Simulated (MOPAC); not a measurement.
# C2H7ClSi2 (SMILES C=C[SiH2][SiH2]Cl): PM6

What is the vertical ionisation energy of C2H7ClSi2 at PM6? 

Program for the calculation: MOPAC 23.2.5.

10 further runs of the same task are left out: 10 set aside as unsound or not needed.

**1. The system as given**

C2H7ClSi2: 12 atoms, total charge 0, spin state singlet. SMILES: `C=C[SiH2][SiH2]Cl`. Geometry: optimised at PM6. This is one conformer, not always the lowest.

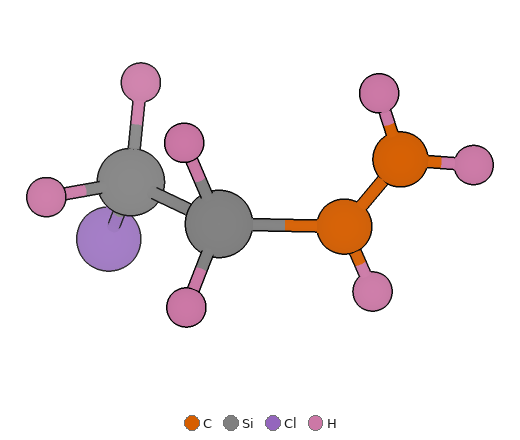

The structure, seen from a chosen angle (carbon orange, silicon grey, chlorine purple, hydrogen pink).

**2. The harmonic vibrations at PM6**

The input, calc.mop:

```
PM6 THERMO FORCE AUX(PRECISION=6) THREADS=1
PM6 frequencies

C     -0.900881 1     1.798604 1     1.399408 1
C     -0.574139 1     1.476851 1     0.149696 1
Si     0.660728 1     0.200586 1    -0.377207 1
Si     0.354499 1    -1.796752 1    -0.683641 1
Cl    -0.862306 1    -2.719716 1    -2.129693 1
H     -1.646222 1     2.551060 1     1.642486 1
H     -0.464577 1     1.349220 1     2.285940 1
H     -1.076025 1     1.991563 1    -0.689228 1
H      1.555412 1     0.797403 1    -1.418529 1
H      1.545909 1    -0.245846 1     0.779235 1
H      0.035219 1    -2.461080 1     0.614571 1
H      1.782287 1    -2.120925 1    -1.025308 1
```

Run with:

```
$ mopac calc.mop
```

calc.out, shortened:

```text
MOPAC v23.2.5
PM6 CALCULATION RESULTS
[...]
           Empirical Formula: C2 H7 Si2 Cl  =    12 atoms
      MOLECULAR POINT GROUP   :   C1
[...]
 DIPOLE           X         Y         Z       TOTAL
 POINT-CHG.    -1.818     1.441    -2.600     3.484
 HYBRID        -0.327    -1.624     0.563     1.749
 SUM           -2.145    -0.183    -2.037     2.964
          GRADIENT NORM =   1.34203
                              **** WARNING ****
[...]
           GRADIENT NORM SHOULD BE LESS THAN ABOUT 1.0 FOR THERMO
[...]
          ZERO POINT ENERGY      45.638 KCAL/MOL
[...]
 FREQUENCY            41.96         C  1 -- C  2         +22.0% (898.0%)      0.0%
[...]
 FREQUENCY            73.89         C  1 -- C  2         +25.9% (496.8%)      0.0%
[...]
 FREQUENCY          2104.43         Si 4 -- H 11         +69.0% ( 83.2%)     99.3%
[...]
 FREQUENCY          2694.69         C  2 -- H  8         +40.7% ( 65.5%)     99.5%
[...]
 FREQUENCY          2719.28         C  2 -- H  8         +55.2% ( 75.4%)     99.8%
[...]
 FREQUENCY          2772.29         C  1 -- H  7         +51.5% ( 72.0%)     94.5%
[...]
   TEMP. (K)   PARTITION FUNCTION   H.O.F.    ENTHALPY  HEAT CAPACITY ENTROPY
                                   KCAL/MOL   CAL/MOLE    CAL/K/MOL  CAL/K/MOL
 298.00  VIB.     0.4154D+03                  3752.6543    23.7221    24.5743
         ROT.     0.3926D+06                   888.2803     2.9808    28.5772
         INT.     0.1631D+09                  4640.9346    26.7029    53.1515
         TRA.     0.1314D+28                  1480.4672     4.9680    40.3256
         TOT.                      -17.635    6121.4017    31.6709    93.4771
 200.00  VIB.     0.4968D+02                  1755.7523    16.8341    16.5400
         ROT.     0.2159D+06                   596.1613     2.9808    27.3886
[...]
           FORCE CONSTANT IN CARTESIAN COORDINATES (Millidynes/A)
    ATOM   CHEMICAL       X               Y               Z
   NUMBER   SYMBOL  FORCE CONSTANT  FORCE CONSTANT  FORCE CONSTANT
      1       C       17.529972        6.242673        2.097922
      2       C       17.219354        5.776119        1.629495
      3      Si        4.059992        5.050599        3.332006
      4      Si        3.410033        3.025252        3.790644
      5      Cl        0.765576        0.307680        1.037879
      6       H        1.857284        3.028448        0.342132
      7       H        1.964320        2.945497        0.352857
      8       H        1.572446        3.193714        0.350013
      9       H        1.362523        0.313767        1.337326
     10       H        0.852262        1.718637        0.366061
[...]
 * JOB ENDED NORMALLY *
[...]
```

Run time: 0.8 s. Hardware: 1 thread of Arm Neoverse N1, shared host.

**3. The doublet cation: the energy at PM6**

The input, run.mop:

```
PM6 UHF 1SCF DOUBLET DISP CHARGE=1 AUX(PRECISION=6) T=10M THREADS=1
PM6 energy

C     -0.900881 +1     1.798604 +1     1.399408 +1
C     -0.574139 +1     1.476851 +1     0.149696 +1
Si     0.660728 +1     0.200586 +1    -0.377207 +1
Si     0.354499 +1    -1.796752 +1    -0.683641 +1
Cl    -0.862306 +1    -2.719716 +1    -2.129693 +1
H     -1.646222 +1     2.551060 +1     1.642486 +1
H     -0.464577 +1     1.349220 +1     2.285940 +1
H     -1.076025 +1     1.991563 +1    -0.689228 +1
H      1.555412 +1     0.797403 +1    -1.418529 +1
H      1.545909 +1    -0.245846 +1     0.779235 +1
H      0.035219 +1    -2.461080 +1     0.614571 +1
H      1.782287 +1    -2.120925 +1    -1.025308 +1
```

Run with:

```
$ mopac run.mop
```

run.out, shortened:

```text
MOPAC v23.2.5
PM6 CALCULATION RESULTS
[...]
           Empirical Formula: C2 H7 Si2 Cl  =    12 atoms
      MOLECULAR POINT GROUP   :   C1
[...]
     SCF FIELD WAS ACHIEVED
[...]
                              SUM =        181.04223 KCAL/MOL = FINAL HEAT OF FORMATION
          TOTAL ENERGY            =       -732.34112 EV
          ELECTRONIC ENERGY       =      -2423.60730 EV
          CORE-CORE REPULSION     =       1691.26618 EV
          COSMO AREA              =        161.54 SQUARE ANGSTROMS
          COSMO VOLUME            =        157.59 CUBIC ANGSTROMS
          IONIZATION POTENTIAL    =         13.736004 EV
          ALPHA SOMO LUMO (EV)    =        -13.736 -5.535
          BETA  SOMO LUMO (EV)    =        -14.825 -8.411
          NO. OF ALPHA ELECTRONS  =         15
          NO. OF BETA  ELECTRONS  =         14
          MOLECULAR WEIGHT        =        122.7013         POINT GROUP:  C1
[...]
              NET ATOMIC CHARGES AND DIPOLE CONTRIBUTIONS
  ATOM NO.   TYPE          CHARGE      No. of ELECS.   s-Pop       p-Pop       d-Pop
    1          C          -0.037121        4.0371     1.12749     2.90963
    2          C          -0.593678        4.5937     1.14259     3.45109
    3         Si           0.649489        3.3505     1.16133     1.64743     0.54175
    4         Si           0.648161        3.3518     1.17292     1.56737     0.61155
    5         Cl          -0.179702        7.1797     1.99574     5.18176     0.00220
    6          H           0.161597        0.8384     0.83840
    7          H           0.142104        0.8579     0.85790
    8          H           0.211294        0.7887     0.78871
    9          H           0.006002        0.9940     0.99400
   10          H           0.002802        0.9972     0.99720
   11          H          -0.009347        1.0093     1.00935
   12          H          -0.001602        1.0016     1.00160
 DIPOLE           X         Y         Z       TOTAL
 POINT-CHG.     3.776     1.832     3.250     5.308
 HYBRID        -1.598     0.745    -0.391     1.806
 SUM            2.179     2.577     2.859     4.423
[...]
                    (S**2)  =    0.757260
[...]
 * JOB ENDED NORMALLY *
[...]
```

Run time: 0.06 s. Hardware: 1 thread of Arm Neoverse N1, shared host.

**4. What came out**

At PM6:

| quantity | value |
| --- | --- |
| run 2, PM6: heat of formation | -17.6 kcal/mol |
| run 2, PM6: lowest harmonic wavenumber | 42 cm⁻¹ |
| run 2, PM6: highest harmonic wavenumber | 2772 cm⁻¹ |
| run 2, PM6: zero-point energy | 190.9 kJ/mol |
| doublet cation: total energy | -26.91304 Eh |
| doublet cation: HOMO energy (over α and β) | -13.74 eV |
| doublet cation: LUMO energy (over α and β) | -8.41 eV |
| doublet cation: heat of formation | 181.0 kcal/mol |
| doublet cation: ⟨S²⟩ | 0.757 |
| vertical ionisation energy (to the doublet cation) | 8.615 eV |

The vertical ionisation energy comes to 8.62 eV (199 kcal/mol). All 30 modes (run 2, PM6) are real, so the shape is a minimum at this level.
